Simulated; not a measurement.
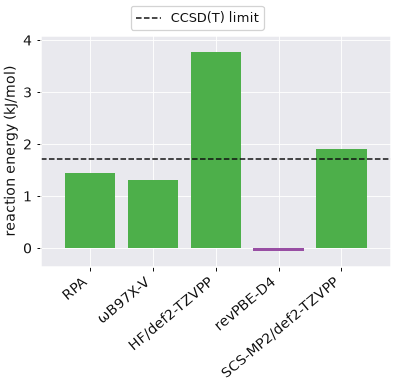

Electronic reaction energy of C₂H₇AlSe (C[CH2][AlH][SeH]) + SiNH₅S (N[SiH2]S) → C₂H₇AlS (C[CH2][AlH][SH]) + SiNH₅Se (N[SiH2][SeH]) (SMILES in brackets) at several levels (functionals in def2-TZVPP unless a basis is named), isolated molecules at PBE0-D4 triple-zeta geometries, minima by their frequencies, no zero-point or thermal terms. The line is frozen-core CCSD(T) at the basis limit (MP2 extrapolated from triple and quadruple zeta, plus CCSD(T) less MP2 in a smaller set). RPA holds a correlation term that converges slowly with the basis, so part of the distance to the limit is basis error. The distance of SCS-MP2/def2-TZVPP to the limit includes basis error.

Q: What do zero-point energy and temperature add?

A: Zero-point change 0.5 kJ/mol; at 298.15 K and 1 bar the CCSD(T) limit plus thermal terms gives an enthalpy of reaction of 1.7 and a free energy of 3.4 kJ/mol (harmonic PBE0-D4 modes, ideal gas).

Q: What range do the values span, the line included?

A: From −0.1 kJ/mol (revPBE-D4) to 3.8 kJ/mol (HF/def2-TZVPP).

Note: no scalar relativity up to krypton; outer-core shells are correlated without core-valence functions, which makes the correlated values less sure; one conformer of each flexible molecule.
